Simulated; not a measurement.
# TaBe3: a trial structure relaxed

Where does TaBe3 go from the start given, A15 type (Pm-3n, No. 223)?

Computed with an electronic-structure code (DFT PBE, scalar-relativistic, plane waves, PAW, unless a step's input says otherwise).

### 1 The starting structure

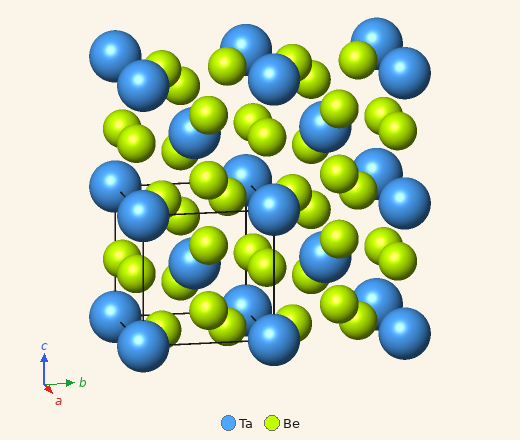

The starting structure, seen slightly off an axis (tantalum blue, beryllium green). 1×2×2 cells are drawn. Atoms on the faces are drawn again on the opposite ones.

Structure file:

```xyz
8
Lattice="4.3943 0.0000 0.0000 0.0000 4.3943 0.0000 0.0000 0.0000 4.3943" Properties=species:S:1:pos:R:3 pbc="T T T"
Ta    0.0000    0.0000    0.0000
Ta    2.1971    2.1971    2.1971
Be    0.0000    2.1971    1.0986
Be    0.0000    2.1971    3.2957
Be    1.0986    0.0000    2.1971
Be    3.2957    0.0000    2.1971
Be    2.1971    3.2957    0.0000
Be    2.1971    1.0986    0.0000
```

### 2 Probe: one point at the start

input.yaml reads:

```yaml
crystal:
  lattice:
    - [4.3942736522, 0.0, 0.0]
    - [0.0, 4.3942736522, 0.0]
    - [0.0, 0.0, 4.3942736522]
  atoms:
    - { symbol: Ta, position: [0.0, 0.0, 0.0] }
    - { symbol: Ta, position: [0.5, 0.5, 0.5] }
    - { symbol: Be, position: [0.0, 0.5, 0.25] }
    - { symbol: Be, position: [0.0, 0.5, 0.75] }
    - { symbol: Be, position: [0.25, 0.0, 0.5] }
    - { symbol: Be, position: [0.75, 0.0, 0.5] }
    - { symbol: Be, position: [0.5, 0.75, 0.0] }
    - { symbol: Be, position: [0.5, 0.25, 0.0] }
basis:
  ecutwfc: 420
kpoints:
  mp_grid: { grid: [4, 4, 4] }
hamiltonian:
  xc: pbe
scf:
  occupations: { method: gaussian, width: 0.1 }
  lower_state_search: "off"
output:
  forces: true
  stress: true
  eigenvalues: true
```

Started as:

```bash
> dft run input.yaml --threads 1 --pin off --max-ram 2560MiB --backend cpu --events-out ev --progress --plain --runs-dir out
```

Output (excerpt; [...] marks lines left out):

```text
Warning: RAYON_NUM_THREADS=1 ignored (pool sized by the plan → 1); use --threads N
[...]
Pseudopotentials: kind: paw
Pseudopotential: Ta, paw, valence charge 13, recommended cutoff 420 eV (normal), Ta.paw
Pseudopotential: Be, paw, valence charge 2, recommended cutoff 420 eV (normal), Be.paw
Functional definition: PBE
[...]
Crystal: 8 atoms, lattice volume = 84.852 Å³
Basis set: ecut = 420 eV, 1647 PW (Γ), exchange–correlation on 60×60×60 points (8 copies of the dense FFT grid, shifted against one another)
Bands: 27, of which v1, the nominal top of the filled ones, is band 19 counted from 1 (18 counted from 0)
Symmetry: 48 space group operations
Space group: Pm-3n (ITA 223), of the structure as read, at distance tolerance 4.4e-5 Å
k-points: 10 of 64
[...]
SCF iter   1: F=—  HF=-20416.794447 eV  |F-HF|=—  |Δ(HF+E_count)|=         —  Δρ=9.65e-3  dr2=1.44e-1  ethr=1.77e-3  ⟨swp⟩=7.2  Hψ=1436  notcnv=0  defer=1
[...]
SCF iter   6: F=-20416.756084 eV  HF=-20416.756084 eV  |F-HF|=8.55e-10  |Δ(HF+E_count)|=   1.48e-8  Δρ=2.28e-6  dr2=2.82e-9  ethr=2.63e-10  ⟨swp⟩=9.1  Hψ=1198  notcnv=0
[...]
SCF converged after 6 iterations
Free energy (F): -20416.756084 eV
[...]
E sigma→0 (E₀):  -20416.735131 eV
Entropy (-TS):   -0.041904 eV (-5.238 meV/atom)
Fermi energy:    12.148265 eV
[...]
--- Forces (eV/Å), atoms counted from 1 ---
  atom   1  Ta     0.00000000     0.00000000     0.00000000
  atom   2  Ta     0.00000000    -0.00000000    -0.00000000
  atom   3  Be    -0.00000000    -0.00000000    -0.00000000
  atom   4  Be    -0.00000000    -0.00000000    -0.00000000
  atom   5  Be     0.00000000    -0.00000000    -0.00000000
  atom   6  Be     0.00000000     0.00000000     0.00000000
  atom   7  Be     0.00000000     0.00000000     0.00000000
  atom   8  Be    -0.00000000    -0.00000000    -0.00000000
[...]
--- Stress (GPa, compression-positive) ---
       11.451768       0.000000       0.000000
        0.000000      11.451768      -0.000000
        0.000000       0.000000      11.451768
  P = ⅓ Tr σ = 11.4518 GPa (114.518 kbar)
--- Band table (eV; the first three rows and the last of 10) ---
  k-point 0: bands = ["-54.7192", "-54.7154", "-21.4169", "-21.4169", "-21.4169", "-21.3541", "-21.3541", "-21.3541", "2.5739", "6.8134", "6.8134", "9.6190", "9.6190", "9.6190", "10.1721", "10.1721", "10.1721", "10.7688", "10.8092", "10.8092", "13.5462", "13.5462", "13.5462", "17.0751", [...]
[...]
```

Wall time 1.6 s (1 thread of Arm Neoverse V2, shared host); peak memory 0.31 GiB.

Read-out: pressure 11.5 GPa, largest force 0.00 eV/Å, gap on this mesh none (metal). With stress or forces this large, a rough relaxation on a coarse mesh goes ahead of the careful one.

### 3 A loose first relaxation

Edit input.yaml of step 2 so:

```diff
@@ -27 +27,6 @@
   eigenvalues: true
+relax:
+  adjacent_minimum: "off"
+  f_tol: 0.04
+  max_steps: 70
+  cell: { stress_tol: 0.4 }
```

Started as:

```bash
> dft run input.yaml --threads 1 --pin off --max-ram 2560MiB --backend cpu --events-out ev --progress --plain --runs-dir out
```

Output:

```text
Warning: RAYON_NUM_THREADS=1 ignored (pool sized by the plan → 1); use --threads N
Engine: dft, aarch64-unknown-linux-gnu
Pseudopotentials: kind: paw
Pseudopotential: Ta, paw, valence charge 13, recommended cutoff 420 eV (normal), Ta.paw
Pseudopotential: Be, paw, valence charge 2, recommended cutoff 420 eV (normal), Be.paw
Functional definition: PBE
  parameter kappa = 0.804
  parameter beta = 0.06672455060314922
  exchange = pbe_x(kappa = kappa, mu = beta*pi^2/3)
  correlation = pbe_c(beta = beta)
Crystal: 8 atoms, lattice volume = 84.852 Å³
Basis set: ecut = 420 eV, 1647 PW (Γ), exchange–correlation on 60×60×60 points (8 copies of the dense FFT grid, shifted against one another)
Bands: 27, of which v1, the nominal top of the filled ones, is band 19 counted from 1 (18 counted from 0)
Symmetry: 48 space group operations
Space group: Pm-3n (ITA 223), of the structure as read, at distance tolerance 4.4e-5 Å
k-points: 10 of 64
Non-local potential: Ta, projectors of the file, l = 0: 3, l = 1: 2, l = 2: 2, l = 3: 1
Non-local potential: Be, projectors of the file, l = 0: 2, l = 1: 2, l = 2: 1
PAW form: soft (Blöchl's): semilocal exchange-correlation on the pseudo side does not see the compensation charge
PAW one-centre angular grid: Ta, 590 points (default); XC on 64 Gauss nodes
PAW one-centre angular grid: Be, 110 points (default); XC on 64 Gauss nodes
Initial density: superposition of atomic densities (neutral atoms: chi_scale 0, normalization atom), corrected by the library's trained network
Initial wavefunctions: pseudopotential atomic-orbital guess
Functional: x = pbe(κ = 0.804, μ = 0.2195149727645171), c = pbe(β = 0.06672455060314922)
SCF iter   1: F=—  HF=-20416.794435 eV  |F-HF|=—  |Δ(HF+E_count)|=         —  Δρ=9.65e-3  dr2=1.44e-1  ethr=1.77e-3  ⟨swp⟩=7.2  Hψ=1429  notcnv=0  defer=1
preconditioner: auto → Kerker (q_TF=auto, 2.386 Å⁻¹)  [metal: Δε(μ)=0.073 eV  Ē_g=5.870 eV  σ=0.100 eV  W_gap=0.39  n_scr=18 (ndim 8)  ℏωp=18.9 eV  f_vac=0.000  D(μ)=8.55/eV (n_scr^D=92)]
SCF iter   2: F=—  HF=-20416.767050 eV  |F-HF|=—  |Δ(HF+E_count)|=   2.74e-2  Δρ=5.15e-3  dr2=4.01e-2  ethr=3.80e-4  ⟨swp⟩=1.0  Hψ=350  notcnv=0  defer=1
SCF iter   3: F=—  HF=-20416.756018 eV  |F-HF|=—  |Δ(HF+E_count)|=   1.10e-2  Δρ=6.94e-4  dr2=4.74e-4  ethr=1.05e-4  ⟨swp⟩=2.0  Hψ=355  notcnv=0  defer=1
SCF iter   4: F=—  HF=-20416.755885 eV  |F-HF|=—  |Δ(HF+E_count)|=   1.33e-4  Δρ=1.08e-4  dr2=1.17e-5  ethr=1.25e-6  ⟨swp⟩=2.0  Hψ=365  notcnv=0  defer=1
SCF iter   5: F=—  HF=-20416.756084 eV  |F-HF|=—  |Δ(HF+E_count)|=   1.99e-4  Δρ=1.45e-5  dr2=1.38e-7  ethr=3.09e-8  ⟨swp⟩=2.0  Hψ=368  notcnv=0  defer=1
SCF iter   6: F=-20416.756084 eV  HF=-20416.756084 eV  |F-HF|=8.11e-10  |Δ(HF+E_count)|=   1.45e-8  Δρ=2.26e-6  dr2=2.77e-9  ethr=2.63e-10  ⟨swp⟩=9.0  Hψ=1196  notcnv=0
SCF 1 converged in 6 iterations: F = -20416.756084 eV  dr2 = 2.77e-9
relax step   1: F+E_penalty+E_count = -20416.75608356 eV  Δ(F+E_penalty+E_count) = +0.000e0 eV  max|allowed force component| = 1.138e-17 eV/Å  Δτ_max = 0.0000 Å  P = +11.452 GPa  Ω = 84.852 Å³  (6 SCF iters, dr2 threshold 1.00e-7 eV, accepted)
Crystal: 8 atoms, lattice volume = 92.838 Å³
Basis set: ecut = 420 eV, 1839 PW (Γ), exchange–correlation on 60×60×60 points (8 copies of the dense FFT grid, shifted against one another)
Initial density: handed on by an earlier stage of this run
Initial wavefunctions: those handed on with the density
iter 1 solved again at ethr=2.08e-5 eV; its pass at ethr=3.10e-3 eV (dr2=7.89e-3 eV) is discarded
SCF iter   1: F=—  HF=-20416.983095 eV  |F-HF|=—  |Δ(HF+E_count)|=         —  Δρ=2.97e-3  dr2=9.97e-3  ethr=2.08e-5  ⟨swp⟩=2.9  Hψ=1634  notcnv=0
preconditioner: auto → Kerker (q_TF=auto, 2.351 Å⁻¹)  [metal: Δε(μ)=0.084 eV  Ē_g=5.478 eV  σ=0.100 eV  W_gap=0.45  n_scr=18 (ndim 8)  ℏωp=18.1 eV  f_vac=0.000  D(μ)=8.91/eV (n_scr^D=122)]
SCF iter   2: F=—  HF=-20416.980654 eV  |F-HF|=—  |Δ(HF+E_count)|=   2.44e-3  Δρ=1.71e-3  dr2=2.71e-3  ethr=2.08e-5  ⟨swp⟩=1.9  Hψ=309  notcnv=0
SCF iter   3: F=—  HF=-20416.980136 eV  |F-HF|=—  |Δ(HF+E_count)|=   5.18e-4  Δρ=2.77e-4  dr2=5.31e-5  ethr=7.14e-6  ⟨swp⟩=2.1  Hψ=360  notcnv=0
SCF iter   4: F=—  HF=-20416.980463 eV  |F-HF|=—  |Δ(HF+E_count)|=   3.27e-4  Δρ=3.86e-5  dr2=1.24e-6  ethr=1.40e-7  ⟨swp⟩=2.2  Hψ=372  notcnv=0
iter 5 did not close the SCF: its close was put off for the readings that it lacked (scf_convergence_deferred on its scf_iter line)
SCF iter   5: F=-20416.980462 eV  HF=-20416.980462 eV  |F-HF|=5.43e-9  |Δ(HF+E_count)|=   3.66e-7  Δρ=7.43e-6  dr2=3.16e-8  ethr=3.26e-9  ⟨swp⟩=2.0  Hψ=380  notcnv=0
SCF iter   6: F=-20416.980462 eV  HF=-20416.980462 eV  |F-HF|=4.29e-10  |Δ(HF+E_count)|=   1.21e-9  Δρ=8.74e-7  dr2=8.02e-10  ethr=8.31e-11  ⟨swp⟩=2.8  Hψ=779  notcnv=0
SCF 2 converged in 6 iterations: F = -20416.980462 eV  dr2 = 8.02e-10
relax step   2: F+E_penalty+E_count = -20416.98046243 eV  Δ(F+E_penalty+E_count) = -2.244e-1 eV  max|allowed force component| = 4.651e-17 eV/Å  Δτ_max = 0.0000 Å  P = -1.498 GPa  Ω = 92.838 Å³  energy of the carried Pulay correction = -1.936e-3 eV  (6 SCF iters, dr2 threshold 8.00e-7 eV, accepted)
Crystal: 8 atoms, lattice volume = 91.839 Å³
Basis set: ecut = 420 eV, 1791 PW (Γ), exchange–correlation on 60×60×60 points (8 copies of the dense FFT grid, shifted against one another)
iter 1 solved again at ethr=4.31e-7 eV; its pass at ethr=3.10e-3 eV (dr2=1.64e-4 eV) is discarded
SCF iter   1: F=—  HF=-20416.985597 eV  |F-HF|=—  |Δ(HF+E_count)|=         —  Δρ=3.53e-4  dr2=1.41e-4  ethr=4.31e-7  ⟨swp⟩=3.4  Hψ=1461  notcnv=0
preconditioner: auto → Kerker (q_TF=auto, 2.355 Å⁻¹)  [metal: Δε(μ)=0.088 eV  Ē_g=5.534 eV  σ=0.100 eV  W_gap=0.47  n_scr=18 (ndim 8)  ℏωp=18.2 eV  f_vac=0.000  D(μ)=8.86/eV (n_scr^D=92)]
SCF iter   2: F=—  HF=-20416.985879 eV  |F-HF|=—  |Δ(HF+E_count)|=   2.82e-4  Δρ=2.04e-4  dr2=3.96e-5  ethr=3.70e-7  ⟨swp⟩=1.8  Hψ=321  notcnv=0
iter 3 did not close the SCF: its close was put off for the readings that it lacked (scf_convergence_deferred on its scf_iter line)
SCF iter   3: F=-20416.985871 eV  HF=-20416.985871 eV  |F-HF|=7.22e-8  |Δ(HF+E_count)|=   8.02e-6  Δρ=3.15e-5  dr2=6.31e-7  ethr=1.04e-7  ⟨swp⟩=2.0  Hψ=364  notcnv=0
iter 4 did not close the SCF: its close was put off for the readings that it lacked (scf_convergence_deferred on its scf_iter line)
SCF iter   4: F=-20416.985871 eV  HF=-20416.985871 eV  |F-HF|=3.30e-9  |Δ(HF+E_count)|=   3.39e-8  Δρ=3.94e-6  dr2=1.18e-8  ethr=1.66e-9  ⟨swp⟩=2.1  Hψ=346  notcnv=0
iter 5 did not close the SCF: its close was put off for the readings that it lacked (scf_convergence_deferred on its scf_iter line)
SCF iter   5: F=-20416.985871 eV  HF=-20416.985871 eV  |F-HF|=4.00e-11  |Δ(HF+E_count)|=   1.68e-9  Δρ=7.16e-7  dr2=3.11e-10  ethr=3.10e-11  ⟨swp⟩=1.6  Hψ=306  notcnv=0
SCF iter   6: F=-20416.985871 eV  HF=-20416.985871 eV  |F-HF|=7.28e-12  |Δ(HF+E_count)|=  1.09e-11  Δρ=7.82e-8  dr2=6.93e-12  ethr=1.00e-12  ⟨swp⟩=1.0  Hψ=678  notcnv=0
SCF 3 converged in 6 iterations: F = -20416.985871 eV  dr2 = 6.93e-12
relax step   3: F+E_penalty+E_count = -20416.98587066 eV  Δ(F+E_penalty+E_count) = -5.408e-3 eV  max|allowed force component| = 7.752e-17 eV/Å  Δτ_max = 0.0000 Å  P = -0.149 GPa  Ω = 91.839 Å³  energy of the carried Pulay correction = -1.703e-3 eV  (6 SCF iters, dr2 threshold 8.00e-7 eV, accepted)
Basis set: ecut = 420 eV, 1791 PW (Γ), exchange–correlation on 64×64×64 points (8 copies of the dense FFT grid, shifted against one another)
Initial wavefunctions: pseudopotential atomic-orbital guess (no wavefunctions were taken with the density)
iter 1 solved again at ethr=1.36e-7 eV; its pass at ethr=3.10e-3 eV (dr2=5.18e-5 eV) is discarded
SCF iter   1: F=—  HF=-20416.988362 eV  |F-HF|=—  |Δ(HF+E_count)|=         —  Δρ=3.23e-4  dr2=3.30e-6  ethr=1.36e-7  ⟨swp⟩=3.0  Hψ=2086  notcnv=0
preconditioner: auto → Kerker (q_TF=auto, 2.355 Å⁻¹)  [metal: Δε(μ)=0.089 eV  Ē_g=5.533 eV  σ=0.100 eV  W_gap=0.47  n_scr=18 (ndim 8)  ℏωp=18.2 eV  f_vac=0.000  D(μ)=8.86/eV (n_scr^D=122)]
SCF iter   2: F=—  HF=-20416.988300 eV  |F-HF|=—  |Δ(HF+E_count)|=   6.12e-5  Δρ=1.64e-4  dr2=8.67e-7  ethr=8.69e-9  ⟨swp⟩=1.0  Hψ=270  notcnv=0
iter 3 did not close the SCF: its close was put off for the readings that it lacked (scf_convergence_deferred on its scf_iter line)
SCF iter   3: F=-20416.988338 eV  HF=-20416.988338 eV  |F-HF|=1.14e-9  |Δ(HF+E_count)|=   3.77e-5  Δρ=1.88e-6  dr2=1.30e-9  ethr=2.28e-9  ⟨swp⟩=2.0  Hψ=459  notcnv=0
iter 4 did not close the SCF: its close was put off for the readings that it lacked (scf_convergence_deferred on its scf_iter line)
SCF iter   4: F=-20416.988338 eV  HF=-20416.988338 eV  |F-HF|=1.82e-11  |Δ(HF+E_count)|=   1.68e-9  Δρ=2.96e-7  dr2=3.60e-11  ethr=3.42e-12  ⟨swp⟩=2.0  Hψ=376  notcnv=0
iter 5 did not close the SCF: its close was put off for the readings that it lacked (scf_convergence_deferred on its scf_iter line)
SCF iter   5: F=-20416.988338 eV  HF=-20416.988338 eV  |F-HF|=0.00e0  |Δ(HF+E_count)|=  2.18e-11  Δρ=8.26e-8  dr2=4.32e-12  ethr=1.00e-12  ⟨swp⟩=1.0  Hψ=270  notcnv=0
iter 6 did not close the SCF: its close was put off for the readings that it lacked (scf_convergence_deferred on its scf_iter line)
SCF iter   6: F=-20416.988338 eV  HF=-20416.988338 eV  |F-HF|=3.64e-12  |Δ(HF+E_count)|=  7.28e-12  Δρ=9.72e-9  dr2=3.91e-14  ethr=1.00e-12  ⟨swp⟩=1.0  Hψ=270  notcnv=0
SCF iter   7: F=-20416.988338 eV  HF=-20416.988338 eV  |F-HF|=0.00e0  |Δ(HF+E_count)|=  1.09e-11  Δρ=1.14e-9  dr2=6.11e-16  ethr=1.00e-12  ⟨swp⟩=1.4  Hψ=623  notcnv=0
SCF 4 converged in 7 iterations: F = -20416.988338 eV  dr2 = 6.11e-16
relax step   4: F+E_penalty+E_count = -20416.98833811 eV  Δ(F+E_penalty+E_count) = -2.467e-3 eV  max|allowed force component| = 1.051e-16 eV/Å  Δτ_max = 0.0000 Å  P = -0.115 GPa  Ω = 91.839 Å³  stress off target by 1.15e-1 GPa  SCF on the basis re-selected at this cell (its energy is not comparable with the rows above)  (7 SCF iters)
basis re-selected at this cell: Δ(F+E_penalty+E_count) = -2.467e-3 eV, ΔP = +0.034 GPa vs the last step (what re-selecting the basis moved, of the pressure what is left beyond the Pulay correction that the steps carried, after the strain that the cell walked since its last selection, with what the two solves' SCF thresholds leave and, on support functions, any second-order correction that the steps lacked; it is no measure of the basis error at this ecutwfc). The dense FFT grid was sized anew with the basis: this SCF ran on 32×32×32 points, the steps before it on 30×30×30, so part of this shift can come from that change (see relax.cell in the input reference). This SCF's stress stands 1.15e-1 GPa from its target on what of the cell is left free (relax.cell.stress_tol is 4.00e-1 GPa) and its largest allowed force component is 1.05e-16 eV/Å (relax.f_tol is 4.00e-2 eV/Å): within both
SCF converged after 7 iterations
Free energy (F): -20416.988338 eV
Harris-Foulkes:  -20416.988338 eV  (|F-HF|=0.00e0)
Internal energy: -20416.944040 eV  (E = F + TS)
E sigma→0 (E₀):  -20416.966189 eV
Entropy (-TS):   -0.044298 eV (-5.537 meV/atom)
Fermi energy:    11.089209 eV
--- Per-component energies (eV) ---
  E_band       = -321.013749
  E_kinetic    = 848.714386
  E_local      = -1762.150873  (includes V_loc(G=0)·N_el)
  E_nonlocal   = 61.311612
  E_hartree    = 647.339167
  E_xc         = -551.448779
  E_vxc        = -527.603509  (∫ρ·V_xc dr)
  E_paw        = -17151.724641  (= ΣΔE_a)
  E_vpaw       = -235.963969  (= ΣTr[D̂ρ^β])
  E_aug_tail   = 0.000270  (compensation charges beyond the density's cutoff)
  E_ewald      = -2508.985182
  E_smearing   = -0.044298  (= −TS)
  E_closure    = -0.000000  (closes the sum)
  Σ components = -20416.988338   (vs F -20416.988338, Δ=0.00e0)
--- Forces (eV/Å), atoms counted from 1 ---
  atom   1  Ta    -0.00000000     0.00000000    -0.00000000
  atom   2  Ta    -0.00000000     0.00000000     0.00000000
  atom   3  Be     0.00000000     0.00000000     0.00000000
  atom   4  Be    -0.00000000    -0.00000000    -0.00000000
  atom   5  Be     0.00000000    -0.00000000    -0.00000000
  atom   6  Be    -0.00000000     0.00000000     0.00000000
  atom   7  Be    -0.00000000     0.00000000    -0.00000000
  atom   8  Be     0.00000000     0.00000000     0.00000000
  max |Σ_I F_I| component: 1.85e-17 eV/Å
--- Stress (GPa, compression-positive) ---
       -0.115284      -0.000000       0.000000
       -0.000000      -0.115284       0.000000
        0.000000       0.000000      -0.115284
  P = ⅓ Tr σ = -0.1153 GPa (-1.153 kbar)
--- Band table (eV; the first three rows and the last of 10) ---
  k-point 0: bands = ["-56.0195", "-56.0170", "-22.6482", "-22.6482", "-22.6482", "-22.6042", "-22.6042", "-22.6042", "1.8673", "6.0707", "6.0707", "8.6185", "8.6185", "8.6185", "9.3109", "9.3109", "9.3109", "9.6066", "9.8122", "9.8122", "12.3860", "12.3860", "12.3860", "15.6761", "15.6761", "15.6761", "16.3508"]
  k-point 1: bands = ["-56.0191", "-56.0174", "-22.6446", "-22.6417", "-22.6417", "-22.6134", "-22.6106", "-22.6106", "2.3379", "5.4251", "6.3892", "7.6654", "8.2412", "8.2412", "9.3725", "9.4055", "9.4055", "9.6478", "10.2219", "11.3558", "11.7651", "13.0531", "13.0531", "13.4586", "15.8777", "15.8777", "16.4278"]
  k-point 2: bands = ["-56.0182", "-56.0182", "-22.6317", "-22.6317", "-22.6266", "-22.6266", "-22.6256", "-22.6256", "3.6573", "3.6573", "7.1915", "7.1915", "7.9791", "7.9791", "9.4063", "9.4063", "10.2998", "10.2998", "10.5781", "10.5781", "11.4243", "11.4243", "14.4763", "14.4763", "14.6128", "14.6128", "17.5536"]
  k-point 9: bands = ["-56.0182", "-56.0182", "-22.6315", "-22.6315", "-22.6315", "-22.6315", "-22.6315", "-22.6315", "6.4495", "6.4495", "6.4495", "6.4495", "6.4495", "6.4495", "7.1157", "7.1157", "11.1747", "11.1747", "11.1747", "11.1747", "13.1595", "13.1595", "13.1595", "13.1595", "13.1595", "13.1595", "18.3972"]
--- Relaxed structure (3 steps of the walk, 3 accepted, 1 SCFs on fresh bases) ---
  F+E_penalty+E_count = -20416.98833811 eV   max|allowed force component| = 1.051e-16 eV/Å   (the final SCF, on the basis selected at the relaxed cell)
  cell:  # Å, volume = 91.8386 Å³
    - [4.51171590697167, -2.1024735226227324e-33, -1.6049416203226963e-33]
    - [-1.9740781929969167e-33, 4.51171590697167, 0.0]
    - [-1.6691392851356043e-33, 0.0, 4.511715906971668]
  atoms:
    - { symbol: Ta, position: [-1.796297108609244e-33, -1.7224529826141474e-34, -1.2918754044207e-34] }
    - { symbol: Ta, position: [0.5, 0.5, 0.5] }
    - { symbol: Be, position: [8.885210151401203e-34, 0.5, 0.25] }
    - { symbol: Be, position: [8.95825710966331e-34, 0.5, 0.7500000000000001] }
    - { symbol: Be, position: [0.25, -4.755043109214523e-34, 0.5] }
    - { symbol: Be, position: [0.7500000000000001, -3.330627423103395e-34, 0.5] }
    - { symbol: Be, position: [0.5, 0.7500000000000001, -1.2312407222695332e-35] }
    - { symbol: Be, position: [0.5, 0.25, -1.2312407222695332e-35] }
```

It took 7 s on 1 thread of Arm Neoverse V2, shared host; peak memory 0.34 GiB.

Relaxation path:

| step | energy from step 1 (eV/cell) | largest force component (eV/Å) | pressure (GPa) | volume (Å³) |
| --- | --- | --- | --- | --- |
| 1 | 0.0000 | 0.0000 | 11.45 | 84.85 |
| 2 | -0.2244 | 0.0000 | -1.50 | 92.84 |
| 3 | -0.2298 | 0.0000 | -0.15 | 91.84 |
| 4 | -0.2323 | 0.0000 | -0.12 | 91.84 |

Step 1 is the start. Step 4 repeats the geometry before it on a plane-wave basis chosen anew for that cell, so its energy need not be comparable with the rows above.

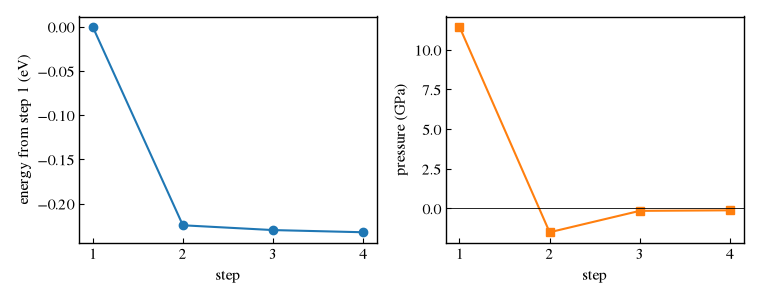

Energy and pressure along the relaxation.

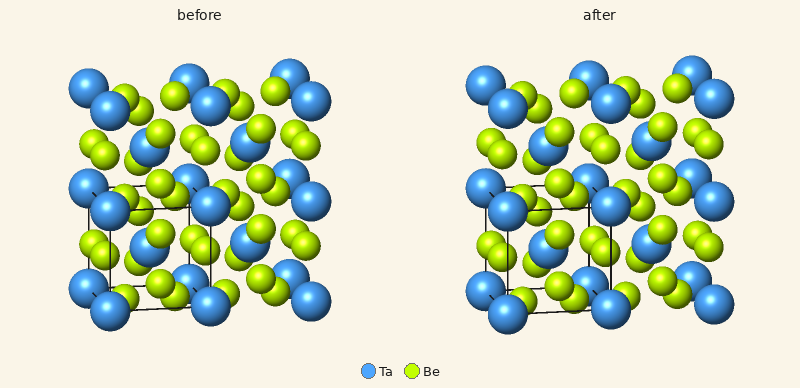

The structure before (left) and after (right) the relaxation, drawn at the same scale.

|  | before | after | change |
| --- | --- | --- | --- |
| a (Å) | 4.394 | 4.512 | +2.7 % |
| b (Å) | 4.394 | 4.512 | +2.7 % |
| c (Å) | 4.394 | 4.512 | +2.7 % |
| volume (Å³/atom) | 10.61 | 11.48 | +8.2 % |
| shortest distance (Å) | 2.197 | 2.256 | +2.7 % |
| space group (0.01 Å) | Pm-3n | Pm-3n | same |

Forces and stress were held to the start's 48 operations: a distortion of lower symmetry was not tested.

[end of part 1 of 2]
